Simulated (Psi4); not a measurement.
# AlSi2H5O (SMILES [SiH3][Al]1[O][SiH2]1) at B3LYP/6-31G(d) (spherical functions)

Aim: the energy change on altering one bond length of AlSi2H5O at B3LYP/6-31G* (spherical functions), from 2 runs. 

The calculation is run with Psi4 1.11.

1 further run of the same task is left out (set aside as unsound or not needed).

**1. The molecule**

AlSi2H5O: 9 atoms, total charge 0, spin state singlet. As SMILES, `[SiH3][Al]1[O][SiH2]1`. Geometry: relaxed at PBE0-D4/def2-TZVP.

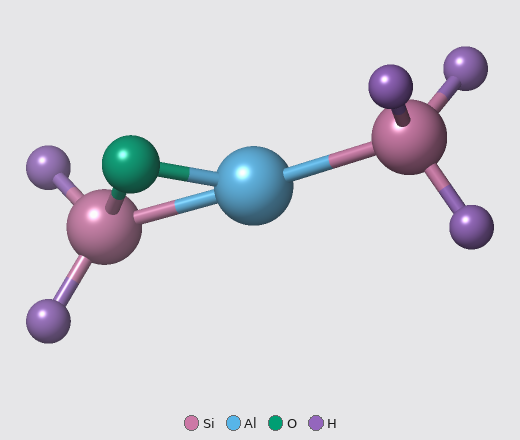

Viewed from a chosen angle; silicon pink, aluminium blue, oxygen teal, hydrogen purple.

**2. The energy at B3LYP/6-31G(d) (spherical functions)**

Contents of calc.py:

```python
import psi4

psi4.set_memory('2200 MB')
psi4.set_num_threads(1)
psi4.set_output_file('psi4.out', False)

molecule = psi4.geometry("""
Si    -1.23380219     3.24484873    -2.52221746
Al    -0.23602679    -0.28138022     0.30764741
O      2.63182157    -1.82415263     0.82070806
Si     0.90442292    -3.54833874     2.87408446
H     -3.33309894     2.50709965    -4.24224618
H     -2.07888771     5.45450549    -1.00023204
H      0.99494080     3.99261336    -4.06328911
H      0.76212655    -6.28825265     2.24310491
H      1.75555557    -3.34481524     5.54993666
units au
symmetry c1
no_reorient
no_com
""")

psi4.set_options({
    'basis': '6-31G*',
    'puream': True,
    'e_convergence': 1e-09,
    'd_convergence': 1e-08,
    'scf_type': 'pk',
    'dft_radial_points': 99,
    'dft_spherical_points': 590,
})

result, w = psi4.energy("b3lyp", return_wfn=True)
psi4.oeprop(w, "QUADRUPOLE", "LOWDIN_CHARGES", "WIBERG_LOWDIN_INDICES")
print(f'b3lyp energy: {result:.10f} Eh')
```

On the command line:

```sh
$ python calc.py
```

psi4.out:

```text
Psi4 1.11 release

   => Loading Basis Set <=

    Name: 6-31G*
    Role: ORBITAL
    Keyword: BASIS

         ---------------------------------------------------------
                                   SCF
                              RKS Reference
                        1 Threads,   2098 MiB Core
         ---------------------------------------------------------

  ==> Geometry <==

    Molecular point group: c1
    Full point group: C1

    Geometry (in Bohr), charge = 0, multiplicity = 1:

       Center              X                  Y                   Z               Mass
    ------------   -----------------  -----------------  -----------------  -----------------
         SI          -1.233802190000     3.244848730000    -2.522217460000    27.976926534650
         AL          -0.236026790000    -0.281380220000     0.307647410000    26.981538530000
         O            2.631821570000    -1.824152630000     0.820708060000    15.994914619570
         SI           0.904422920000    -3.548338740000     2.874084460000    27.976926534650
         H           -3.333098940000     2.507099650000    -4.242246180000     1.007825032230
         H           -2.078887710000     5.454505490000    -1.000232040000     1.007825032230
         H            0.994940800000     3.992613360000    -4.063289110000     1.007825032230
         H            0.762126550000    -6.288252650000     2.243104910000     1.007825032230
         H            1.755555570000    -3.344815240000     5.549936660000     1.007825032230

  Running in c1 symmetry.

  Rotational constants: A =      0.56689  B =      0.04261  C =      0.04075 [cm^-1]
  Rotational constants: A =  16994.91305  B =   1277.55445  C =   1221.76878 [MHz]
  Nuclear repulsion =  235.013439050145450

  Charge       = 0
  Multiplicity = 1
  Electrons    = 54
  Nalpha       = 27
  Nbeta        = 27

  ==> Algorithm <==

  SCF Algorithm Type is PK.
  DIIS enabled.
  MOM disabled.
  Fractional occupation disabled.
  Guess Type is SAD.
  Energy threshold   = 1.00e-09
  Density threshold  = 1.00e-08
  Integral threshold = 1.00e-12

  ==> Primary Basis <==

  Basis Set: 6-31G*
    Blend: 6-31G*
    Number of shells: 40
    Number of basis functions: 78
    Number of Cartesian functions: 82
    Spherical Harmonics?: true
    Max angular momentum: 2

  ==> DFT Potential <==

   => LibXC <=

    Version 7.1.2

   => Composite Functional: B3LYP <=

    B3LYP Hyb-GGA Exchange-Correlation Functional

    Deriv               =              1
    GGA                 =           TRUE
    Meta                =          FALSE

    Exchange Hybrid     =           TRUE
    MP2 Hybrid          =          FALSE

   => Exchange Functionals <=

    0.0800   Slater exchange
    0.7200         Becke 88

   => Exact (HF) Exchange <=

    0.2000               HF

   => Correlation Functionals <=

    0.1900   Vosko, Wilk & Nusair (VWN5_RPA)
    0.8100   Lee, Yang & Parr

   => LibXC Density Thresholds  <==

    XC_HYB_GGA_XC_B3LYP:  1.00E-15

   => Molecular Quadrature <=

    Radial Scheme          =       TREUTLER
    Pruning Scheme         =           NONE
    Nuclear Scheme         =       TREUTLER

    Blocking Scheme        =         OCTREE
    BS radius alpha        =              1
    Pruning alpha          =              1
    Radial Points          =             99
    Spherical Points       =            590
    Total Points           =         499890
    Total Blocks           =           3588
    Max Points             =            256
    Max Functions          =             76
    Weights Tolerance      =       1.00E-15

  ==> Integral Setup <==

  Using in-core PK algorithm.
   Calculation information:
      Number of atoms:                   9
      Number of AO shells:              40
      Number of primitives:            116
      Number of atomic orbitals:        82
      Number of basis functions:        78

      Integral cutoff                 1.00e-12
      Number of threads:                 1

  Performing in-core PK
  Using 9495642 doubles for integral storage.
  We computed 272954 shell quartets total.
  Whereas there are 336610 unique shell quartets.

  ==> DiskJK: Disk-Based J/K Matrices <==

    J tasked:                  Yes
    K tasked:                  Yes
    wK tasked:                  No
    Memory [MiB]:              741
    Schwarz Cutoff:          1E-12

  Cached 100.0% of DFT collocation blocks in 0.812 [GiB].

  Minimum eigenvalue in the overlap matrix is 3.6163433319E-03.
  Reciprocal condition number of the overlap matrix is 8.1422658262E-04.
    Using symmetric orthogonalization.

  ==> Pre-Iterations <==

  SCF Guess: Superposition of Atomic Densities via on-the-fly atomic UHF (no occupation information).

   -------------------------
    Irrep   Nso     Nmo
   -------------------------
     A         78      78
   -------------------------
    Total      78      78
   -------------------------

  ==> Iterations <==

                        Total Energy        Delta E     RMS |[F,P]|

   @RKS iter SAD:  -899.03577098741039   -8.99036e+02   0.00000e+00
   @RKS iter   1:  -899.34970924378842   -3.13938e-01   1.04717e-02 DIIS/ADIIS
   @RKS iter   2:  -895.51524540920707    3.83446e+00   3.12000e-02 DIIS/ADIIS
   @RKS iter   3:  -899.63576240102532   -4.12052e+00   2.93644e-03 DIIS/ADIIS
   @RKS iter   4:  -899.65762642733534   -2.18640e-02   1.29456e-03 DIIS/ADIIS
   @RKS iter   5:  -899.66575387294210   -8.12745e-03   4.74996e-04 DIIS/ADIIS
   @RKS iter   6:  -899.66632630413881   -5.72431e-04   1.79757e-04 DIIS/ADIIS
   @RKS iter   7:  -899.66644961416773   -1.23310e-04   3.39255e-05 DIIS
   @RKS iter   8:  -899.66645257095695   -2.95679e-06   2.68720e-06 DIIS
   @RKS iter   9:  -899.66645260439611   -3.34392e-08   6.46453e-07 DIIS
   @RKS iter  10:  -899.66645260646487   -2.06876e-09   1.76143e-07 DIIS
   @RKS iter  11:  -899.66645260660459   -1.39721e-10   3.86355e-08 DIIS
   @RKS iter  12:  -899.66645260660925   -4.66116e-12   5.36829e-09 DIIS
  Energy and wave function converged.

  ==> Post-Iterations <==

   Electrons on quadrature grid:
      Ntotal   =   54.0000005630 ; deviation = 5.630e-07

    Orbital Energies [Eh]
    ---------------------

    Doubly Occupied:

       1A    -66.130108     2A    -66.118400     3A    -56.052411
       4A    -19.120916     5A     -5.288729     6A     -5.284881
       7A     -4.150540     8A     -3.648146     9A     -3.646244
      10A     -3.645477    11A     -3.642345    12A     -3.642298
      13A     -3.642169    14A     -2.706290    15A     -2.701632
      16A     -2.700300    17A     -0.950167    18A     -0.551040
      19A     -0.508381    20A     -0.411398    21A     -0.376260
      22A     -0.372833    23A     -0.364672    24A     -0.364009
      25A     -0.310753    26A     -0.298919    27A     -0.215164

    Virtual:

      28A     -0.064237    29A     -0.055506    30A     -0.017223
      31A      0.045571    32A      0.050061    33A      0.066633
      34A      0.077809    35A      0.106530    36A      0.117005
      37A      0.135701    38A      0.144676    39A      0.178606
      40A      0.190480    41A      0.197544    42A      0.225961
      43A      0.231966    44A      0.270273    45A      0.273333
      46A      0.317288    47A      0.345302    48A      0.374095
      49A      0.451116    50A      0.462838    51A      0.488404
      52A      0.501990    53A      0.567269    54A      0.599967
      55A      0.602228    56A      0.623663    57A      0.670644
      58A      0.672327    59A      0.687085    60A      0.733247
      61A      0.776254    62A      0.817803    63A      0.856000
      64A      0.958671    65A      1.006069    66A      1.054417
      67A      1.096937    68A      1.132444    69A      1.135318
      70A      1.148285    71A      1.201284    72A      1.207324
      73A      1.598227    74A      1.920827    75A      1.955304
      76A      1.967976    77A      2.440811    78A      2.574779

    Final Occupation by Irrep:
              A
    DOCC [    27 ]
    NA   [    27 ]
    NB   [    27 ]

  @RKS Final Energy:  -899.66645260660925

   => Energetics <=

    Nuclear Repulsion Energy =            235.0134390501454504
    One-Electron Energy =               -1714.7942956359577238
    Two-Electron Energy =                 637.4085163523662914
    DFT Exchange-Correlation Energy =     -57.2941123731633652
    Empirical Dispersion Energy =           0.0000000000000000
    VV10 Nonlocal Energy =                  0.0000000000000000
    Total Energy =                       -899.6664526066092549

Computation Completed

Properties will be evaluated at   0.000000,   0.000000,   0.000000 [a0]

Properties computed using the SCF density matrix

 Multipole Moments:

 ------------------------------------------------------------------------------------
     Multipole            Electronic (a.u.)      Nuclear  (a.u.)        Total (a.u.)
 ------------------------------------------------------------------------------------

 L = 1.  Multiply by 2.5417464519 to convert [e a0] to [Debye]
 Dipole X            :        -12.1084838           11.4755508           -0.6329331
 Dipole Y            :         20.5553230          -20.1788734            0.3764496
 Dipole Z            :        -14.1256551           13.9784931           -0.1471620
 Magnitude           :                                                    0.7509828

 ------------------------------------------------------------------------------------

	total time  =         16 seconds =       0.27 minutes

Properties will be evaluated at   0.000000,   0.000000,   0.000000 [a0]
OEProp: No title given, name of density matrix used for the following properties is 'SCF density'

 Multipole Moments:

 ------------------------------------------------------------------------------------
     Multipole            Electronic (a.u.)      Nuclear  (a.u.)        Total (a.u.)
 ------------------------------------------------------------------------------------

 L = 1.  Multiply by 2.5417464519 to convert [e a0] to [Debye]
 Dipole X            :        -12.1084838           11.4755508           -0.6329331
 Dipole Y            :         20.5553230          -20.1788734            0.3764496
 Dipole Z            :        -14.1256551           13.9784931           -0.1471620
 Magnitude           :                                                    0.7509828

 L = 2.  Multiply by 1.3450342976 to convert [e a0^2] to [Debye ang]
 Quadrupole XX       :       -146.5015152          108.9836140          -37.5179012
 Quadrupole XY       :        166.2786153         -164.9089414            1.3696739
 Quadrupole XZ       :       -119.9707624          119.9231782           -0.0475841
 Quadrupole YY       :       -489.3272564          454.0341012          -35.2931551
 Quadrupole YZ       :        336.4891774         -335.4396523            1.0495251
 Quadrupole ZZ       :       -317.2204063          282.6668492          -34.5535571
 Traceless XX        :        171.1815441         -172.9112408           -1.7296967
 Traceless YY        :       -171.6441971          172.1392465            0.4950494
 Traceless ZZ        :          0.4626530            0.7719944            1.2346474

 ------------------------------------------------------------------------------------
  Lowdin Charges: (a.u.)
   Center  Symbol    Alpha    Beta     Spin     Total
       1    SI     6.98816  6.98816  0.00000  0.02367
       2    AL     6.37811  6.37811  0.00000  0.24378
       3     O     4.22849  4.22849  0.00000 -0.45698
       4    SI     6.84881  6.84881  0.00000  0.30238
       5     H     0.50583  0.50583  0.00000 -0.01166
       6     H     0.50564  0.50564  0.00000 -0.01127
       7     H     0.50422  0.50422  0.00000 -0.00844
       8     H     0.52037  0.52037  0.00000 -0.04074
       9     H     0.52037  0.52037  0.00000 -0.04073

  Total alpha = 27.00000, Total beta = 27.00000, Total charge =  0.00000

  Wiberg Bond Indices using Orthogonal Lowdin Orbitals:

  Irrep: 1 Size: 9 x 9

                 1                   2                   3                   4                   5

    1     0.00000000000000     1.03877418426499     0.02046842285100     0.06700847540638     0.96858895925236
    2     1.03877418426499     0.00000000000000     1.28745750822894     1.09610297430137     0.02996986547634
    3     0.02046842285100     1.28745750822894     0.00000000000000     1.13944925619772     0.00239182226161
    4     0.06700847540638     1.09610297430137     1.13944925619772     0.00000000000000     0.00160535403652
    5     0.96858895925236     0.02996986547634     0.00239182226161     0.00160535403652     0.00000000000000
    6     0.96832590533304     0.03022542421305     0.00228879459655     0.00181956031457     0.00444651492449
    7     0.96807585666098     0.02302842783504     0.00136175074101     0.00898836610958     0.00512116511509
    8     0.00312437095108     0.02957978833161     0.03378573733972     0.92955079058068     0.00006639426761
    9     0.00311851998453     0.02955850118314     0.03379904278851     0.92956724241286     0.00001844330333

                 6                   7                   8                   9

    1     0.96832590533304     0.96807585666098     0.00312437095108     0.00311851998453
    2     0.03022542421305     0.02302842783504     0.02957978833161     0.02955850118314
    3     0.00228879459655     0.00136175074101     0.03378573733972     0.03379904278851
    4     0.00181956031457     0.00898836610958     0.92955079058068     0.92956724241286
    5     0.00444651492449     0.00512116511509     0.00006639426761     0.00001844330333
    6     0.00000000000000     0.00504212727107     0.00001653780282     0.00005090268649
    7     0.00504212727107     0.00000000000000     0.00026925983420     0.00027956236463
    8     0.00001653780282     0.00026925983420     0.00000000000000     0.01425496418499
    9     0.00005090268649     0.00027956236463     0.01425496418499     0.00000000000000

  Atomic Valences:

 #  #
 Irrep: 1
      1:    4.037484694704353
      2:    3.564696673834482
      3:    2.521002335005064
      4:    4.174092019359681
      5:    1.012208518637354
      6:    1.012215767142076
      7:    1.012166515931602
      8:    1.010647843292708
      9:    1.010647178908473
```

The script printed:

```text
b3lyp energy: -899.6664526066 Eh
```

It took 18 s on 1 thread of Intel Xeon Platinum 8259CL at 2.50GHz (Skylake/Cascade Lake), shared host; peak memory 1.1 GiB.

(Continued in part 2 of 2.)
